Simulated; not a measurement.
**Eu: field-gradient calculation**

- system: Eu (1 atom in the cell)
- method: DFT, PBE, all-electron PAW with datasets made for the crystal, scalar-relativistic, spin-polarised

Its volume is 0.96 times that of the source entry. It belongs to a series of runs on one base structure; here: volume scaled by 0.96, crystal datasets. Figures and captions count atoms from 1; the log counts them from 0 in places.

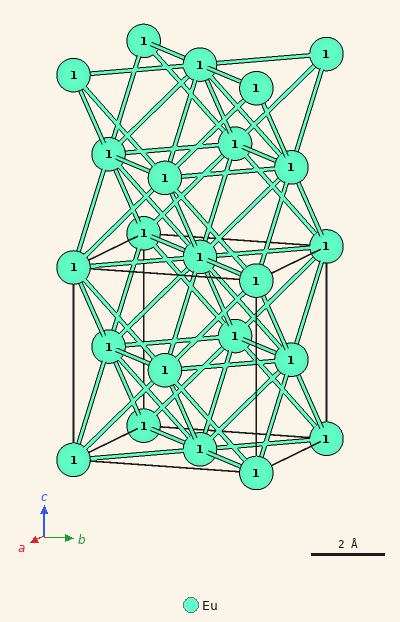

**Figure 1.** The structure as given in the input (ball-and-stick view of the cell 4 times as large as that of the calculation, set on its symmetry axes, repeated 1 × 1 × 2, seen slightly off an axis; atoms are numbered from 1 in the order of the input).

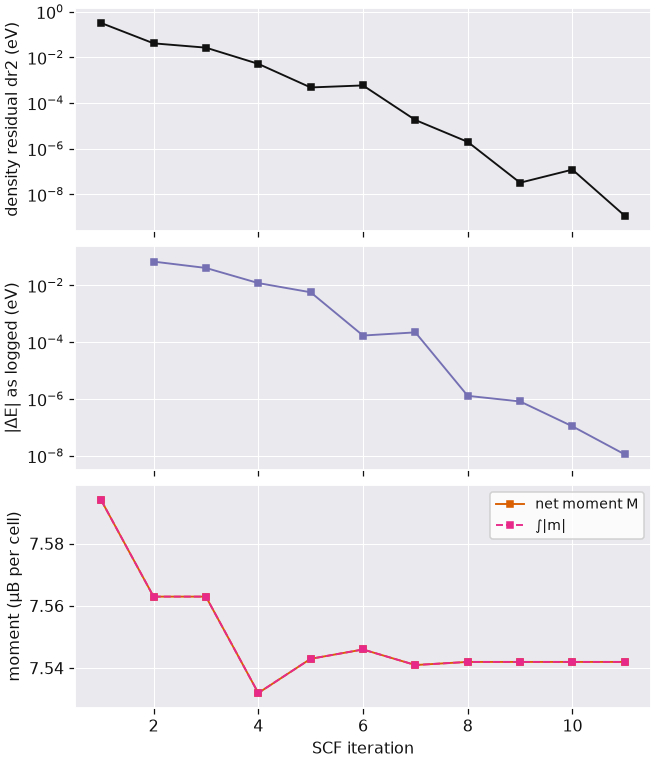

**Figure 2.** Convergence of the self-consistent field: density residual dr2, size of the energy change and magnetic moment against the SCF iteration. The residual comes down, with one marked jump up, by a factor of about 4, at step 10. The net moment stays at 7.5 μB per cell.

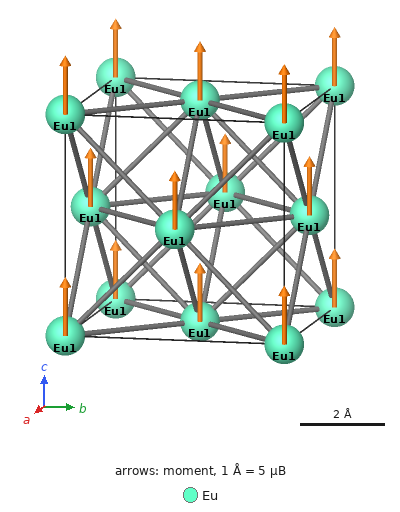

**Figure 3.** Magnetic moments of the sites as orange arrows (ball-and-stick view of the cell 4 times as large as that of the calculation, set on its symmetry axes, seen slightly off an axis; atoms are numbered from 1 in the order of the input); small moments hardly show. The run is collinear, so the axis drawn is arbitrary. Site moments: Eu1 (7.19 μB). They are counted near the atoms and needn't add up to the moment of the cell.

The input that produced these results follows, with the program's output.

### Input
```yaml
crystal:
  lattice:
    - [0.0, 2.7047644188, 2.7047644188]
    - [2.7047644188, 0.0, 2.7047644188]
    - [2.7047644188, 2.7047644188, 0.0]
  atoms:
    - { symbol: Eu, position: [0.0, 0.0, 0.0], spin: 7.0 }
magnetization:
  spin_polarized: true
kpoints:
  mp_grid: { grid: [12, 12, 12] }
scf:
  occupations: { method: fermi_dirac, width: 0.03 }
hamiltonian:
  xc: pbe
  pseudopotentials: { kind: all_electron, datasets: crystal }
output:
  forces: true
  stress: true
  eigenvalues: true
  efg: { contact_densities: true }
```

Launch command:
```bash
dft run input.yaml --threads 1 --pin off --max-ram 3072MiB --backend cpu --events-out ev --progress --plain --runs-dir out
```

### Output
```
hamiltonian.pseudopotentials.datasets: crystal makes datasets for this crystal and solves the spheres of its atoms anew in each pass: cutoff 260.0 eV, the density's 1040.0 eV; recipe 2d630b42fbd1.33, for an error of 0.50 meV an atom under PBE, 0.5 meV for the cell; an energy difference from a run of another recipe may be off by several times the error for the cell, under r2SCAN by more, where some 0.1 meV an atom stays at smaller errors; Eu in spheres of 1.376 Å, 17 of its electrons in bands
band count auto-derived: 18 (N_el = 17.0; filled up to band 9; 16 by the electrons, moments and atoms)
Eu: output.efg is read without spin–orbit coupling, which moves field gradients at and beside such atoms by some per cent and up to a factor of two; PAW files take it under magnetization.noncollinear and magnetization.spin_orbit
Engine: dft, x86_64-unknown-linux-gnu
Pseudopotentials: kind: all_electron
Pseudopotential: Eu, paw, valence charge 17, recommended cutoff 260 eV (normal), crystal/all_electron/pbe/scalar/gaussian/Eu, Koelling and Harmon's equation, gaussian nucleus
Functional definition: PBE
  parameter kappa = 0.804
  parameter beta = 0.06672455060314922
  exchange = pbe_x(kappa = kappa, mu = beta*pi^2/3)
  correlation = pbe_c(beta = beta)
a search for the magnetic state begins, with frozen cores and fixed partial waves. It gives no result and prints no iterations
the search for the magnetic state of this step took 11 SCF iterations with frozen cores. It stayed in its first state, in which the spheres begin
Crystal: 1 atoms, lattice volume = 39.575 Å³
Basis set: ecut = 260 eV, 339 PW (Γ), exchange–correlation on 48×48×48 points (8 copies of the dense FFT grid, shifted against one another)
Bands: 18, of which v1, the nominal top of the filled ones, is band 9 counted from 1 (8 counted from 0)
Symmetry: 48 space group operations
Space group: Fm-3m (ITA 225), of the structure as read, at distance tolerance 3.4e-5 Å
Magnetic group: BNS 225.116 (UNI 1618), of the structure as read, at distance tolerance 3.4e-5 Å
k-points: 72 of 1728
Non-local potential: Eu, projectors of the file, l = 0: 2, l = 1: 2, l = 2: 1, l = 3: 2
PAW form: soft (Blöchl's): semilocal exchange-correlation on the pseudo side does not see the compensation charge
PAW one-centre angular grid: Eu, 590 points (default); XC on its mesh's 1841 points in the sphere
Initial density: read from a saved state, or passed on in memory by an earlier SCF of this step, an earlier step, the calling program or the single point that the run made first
Starting moments: Σ|m| = 7 μB on 1 of 1 site; this step starts from the density that it was given
Initial wavefunctions: pseudopotential atomic-orbital guess
Functional: x = pbe(κ = 0.804, μ = 0.2195149727645171), c = pbe(β = 0.06672455060314922)
iter 1 solved again at ethr=1.96e-3 eV; its pass at ethr=1.00e-1 eV (dr2=3.33e-1 eV) is discarded
SCF iter   1: F=—  HF=-295071.429355 eV  |F-HF|=—  |Δ(HF+E_count)|=         —  Δρ=2.81e-2 (↑2.81e-2 ↓2.08e-3)  dr2=3.19e-1  dr2_m=6.53e-2  M=7.594 μB ∫|m|=7.594 μB  β_m=0.30  ethr=1.96e-3  ⟨swp⟩=2.6  Hψ=13955  notcnv=0
preconditioner: auto → Kerker (q_TF=auto, 2.370 Å⁻¹)  [metal: Δε(μ)=0.049 eV  Ē_g=12.443 eV  σ=0.030 eV  W_gap=0.38  n_scr=14 (ndim 8)  ℏωp=22.9 eV  f_vac=0.000  D(μ)=0.75/eV (n_scr^D=0)]
spin=Collinear: Kerker preconditioning applied to the charge; magnetization (m = ρ↑ − ρ↓) channel mixes plain (no charge-response kernel on spin).
SCF iter   2: F=—  HF=-295071.360968 eV  |F-HF|=—  |Δ(HF+E_count)|=   6.84e-2  Δρ=1.04e-2 (↑1.04e-2 ↓1.51e-3)  dr2=4.11e-2  dr2_m=8.86e-3  M=7.563 μB ∫|m|=7.563 μB  β_m=0.35  ethr=1.88e-3  ⟨swp⟩=2.1  Hψ=5200  notcnv=0  defer=1
SCF iter   3: F=—  HF=-295071.320036 eV  |F-HF|=—  |Δ(HF+E_count)|=   4.09e-2  Δρ=7.66e-3 (↑7.66e-3 ↓1.18e-3)  dr2=2.66e-2  dr2_m=4.74e-3  M=7.563 μB ∫|m|=7.563 μB  β_m=0.43  ethr=2.42e-4  ⟨swp⟩=2.5  Hψ=6931  notcnv=0  defer=3
SCF iter   4: F=—  HF=-295071.308052 eV  |F-HF|=—  |Δ(HF+E_count)|=   1.20e-2  Δρ=3.89e-3 (↑3.89e-3 ↓7.86e-4)  dr2=5.20e-3  dr2_m=1.55e-3  M=7.532 μB ∫|m|=7.532 μB  β_m=0.71  ethr=1.57e-4  ⟨swp⟩=3.0  Hψ=5927  notcnv=0
iter 5 solved again at ethr=2.92e-6 eV; its pass at ethr=3.06e-5 eV (dr2=4.97e-4 eV) is discarded
SCF iter   5: F=—  HF=-295071.313756 eV  |F-HF|=—  |Δ(HF+E_count)|=   5.70e-3  Δρ=1.07e-3 (↑1.07e-3 ↓3.01e-4)  dr2=4.82e-4  dr2_m=1.47e-4  M=7.543 μB ∫|m|=7.543 μB  β_m=0.71  ethr=2.92e-6  ⟨swp⟩=2.0  Hψ=14831  notcnv=0
SCF iter   6: F=—  HF=-295071.313927 eV  |F-HF|=—  |Δ(HF+E_count)|=   1.71e-4  Δρ=1.17e-3 (↑1.17e-3 ↓1.15e-4)  dr2=5.91e-4  dr2_m=1.37e-4  M=7.546 μB ∫|m|=7.546 μB  β_m=0.86  ethr=2.83e-6  ⟨swp⟩=2.0  Hψ=3845  notcnv=0
SCF iter   7: F=—  HF=-295071.313706 eV  |F-HF|=—  |Δ(HF+E_count)|=   2.21e-4  Δρ=1.77e-4 (↑1.77e-4 ↓3.35e-5)  dr2=1.81e-5  dr2_m=2.64e-6  M=7.541 μB ∫|m|=7.541 μB  β_m=0.93  ethr=2.83e-6  ⟨swp⟩=2.5  Hψ=4269  notcnv=0
SCF iter   8: F=—  HF=-295071.313705 eV  |F-HF|=—  |Δ(HF+E_count)|=   1.29e-6  Δρ=4.34e-5 (↑4.34e-5 ↓1.74e-5)  dr2=2.00e-6  dr2_m=7.77e-8  M=7.542 μB ∫|m|=7.542 μB  β_m=0.96  ethr=1.06e-7  ⟨swp⟩=2.5  Hψ=5620  notcnv=0
SCF iter   9: F=—  HF=-295071.313706 eV  |F-HF|=—  |Δ(HF+E_count)|=   8.20e-7  Δρ=6.67e-6 (↑6.67e-6 ↓5.95e-6)  dr2=3.26e-8  dr2_m=1.05e-8  M=7.542 μB ∫|m|=7.542 μB  β_m=0.96  ethr=1.17e-8  ⟨swp⟩=2.7  Hψ=3951  notcnv=0
SCF iter  10: F=—  HF=-295071.313706 eV  |F-HF|=—  |Δ(HF+E_count)|=   1.09e-7  Δρ=1.52e-5 (↑1.52e-5 ↓2.89e-6)  dr2=1.22e-7  dr2_m=2.28e-8  M=7.542 μB ∫|m|=7.542 μB  β_m=0.96  ethr=1.92e-10  ⟨swp⟩=3.9  Hψ=5237  notcnv=0
SCF iter  11: F=-295071.313706 eV  HF=-295071.313706 eV  |F-HF|=4.66e-10  |Δ(HF+E_count)|=   1.12e-8  Δρ=9.96e-7 (↑8.20e-7 ↓9.96e-7)  dr2=1.16e-9  dr2_m=1.62e-10  M=7.542 μB ∫|m|=7.542 μB  ethr=1.92e-10  ⟨swp⟩=3.0  Hψ=4373  notcnv=0
SCF 1 converged in 11 iterations: F = -295071.313706 eV  dr2 = 1.16e-9
  Residual-converged pass: ⟨swp⟩=3.8  Hψ=4630  notcnv=0  max |occ|·‖R‖ = 3.7e-6 eV (tolerance 3.7e-6 eV)  dr2=1.08e-9  dr2_m=1.72e-10  dr2_onsite=5.65e-10  max |Δocc| = 2.4e-10
  greatest PAW one-centre occupation: 1.001 electrons in one spin orbital (limit 2), on the Eu atom at site 0 (counted from 0), in its partial waves of l = 0
SCF converged after 11 iterations
Magnetization: 7.5418 μB (12.2709 up, 4.7291 down)
Absolute magnetization: 7.5418 μB (∫|ρ↑−ρ↓|)
Spin contamination: -0.0052 ħ² per cell (⟨S²⟩ above its minimum at these occupations)
Per-site moments (μB) at R_I (Å): [(7.188714550406674, 1.5778597411875959)]
Free energy (F): -295071.313706 eV
Harris-Foulkes:  -295071.313706 eV  (|F-HF|=4.66e-10)
Internal energy: -295071.309866 eV  (E = F + TS)
E sigma→0 (E₀):  -295071.311786 eV
Entropy (-TS):   -0.003839 eV (-3.839 meV/atom)
Past the cutoff: the bands carry plane waves up to 1.75 times it, of which those up to 1.5 times it add -0.002205 eV an atom, each by itself; the spheres take 0.001643 eV an atom off the energy for waves past 1.75 times it
By the cutoff:   a pressure is off by up to 0.012 GPa (1.2 times the spheres' own share and the shells' term, over an atom's volume, and 0.004 GPa: a bound that held against runs at twice the plane waves)
Past the cutoffs: a stress includes 0.0097 GPa for waves and charges beyond them, in addition to the slope of what the spheres take
In the spheres:  the bands' charges fall short by 6.0e-6 e at most (sound up to 1e-3)
Fermi energy:    11.647988 eV
--- Per-component energies (eV) ---
  E_band       = -1.715238
  E_kinetic    = 224.360302
  E_local      = -1707.945791  (includes V_loc(G=0)·N_el)
  E_nonlocal   = 210.194260
  E_hartree    = 801.984839
  E_xc         = -109.064161
  E_vxc        = -141.324324  (∫ρ·V_xc dr)
  E_paw        = -297364.560254  (= ΣΔE_a)
  E_vpaw       = -4828.236332  (= ΣTr[D̂ρ^β])
  E_ewald      = -1763.544740
  E_smearing   = -0.003839  (= −TS)
  E_closure    = 4637.265678  (closes the sum)
  Σ components = -295071.313706   (vs F -295071.313706, Δ=0.00e0)
  The terms above E_closure are by the made datasets' own strengths, without shells solved beside the bands.
--- Forces (eV/Å), atoms counted from 1 ---
  atom   1  Eu    -0.00000000     0.00000000    -0.00000000
  max |Σ_I F_I| component: 1.48e-31 eV/Å
--- Stress (GPa, compression-positive) ---
        0.806481      -0.000000      -0.000000
        0.000000       0.806481       0.000000
        0.000000       0.000000       0.806481
  P = ⅓ Tr σ = 0.8065 GPa (8.065 kbar)
--- PAW observables at the nuclei: V_zz in 10²¹ V/m², potentials from the cell's mean, atoms counted from 1 ---
  atom   1  Eu V_zz =    -0.000000   η = 0.0000   by run symmetry: forbidden
            electrostatic potential = -11494.939739 V   contact ρ = 3676775.311511 e/Å³   contact ρ_s (e/Å³): all electrons +8.733849, valence +46.768393
--- Band table (eV; the first three rows and the last of 144) ---
  k-point 0 ↑: bands = ["-29.7966", "-8.3560", "-8.3560", "-8.3560", "7.1436", "11.0361", "11.1622", "11.1622", "11.1622", "11.2939", "11.2939", "11.2939", "13.4779", "13.4779", "13.4779", "15.5480"]
  k-point 1 ↑: bands = ["-29.7938", "-8.3948", "-8.3609", "-8.3609", "7.3066", "11.0341", "11.1572", "11.1678", "11.1678", "11.2770", "11.2770", "11.2943", "13.3146", "13.5674", "13.5674", "15.4612"]
  k-point 2 ↑: bands = ["-29.7859", "-8.4992", "-8.3743", "-8.3743", "7.7660", "11.0317", "11.1434", "11.1825", "11.1825", "11.2395", "11.2395", "11.2953", "12.9406", "13.7425", "13.7425", "15.3482"]
  k-point 71 ↓: bands = ["-26.5957", "-6.3682", "-6.3682", "-6.1822", "11.9259", "13.1824", "13.1824", "14.6563", "15.8081", "15.8081", "15.9979", "16.0551", "16.0616", "16.0616", "16.5768", "18.9972"]
```

### Summary

```tsv
quantity	value
outcome	converged
space group (tolerance 0.01 Å)	Fm-3m (225)
electrons in bands (core shells apart)	17
free energy	−295071.3137 eV
Fermi energy	11.648 eV
net moment of the cell	7.54 μB
integrated absolute moment	7.54 μB
pressure	0.81 GPa
field gradient V_zz (10²¹ V/m²)	zero at all sites
largest force (length of the vector)	under 0.001 eV/Å
hardware	1 thread of an x86-64 CPU, shared host
wall time	17 s
peak memory	0.64 GiB
```

### Notes

The program warns: the field gradients leave out spin–orbit coupling.
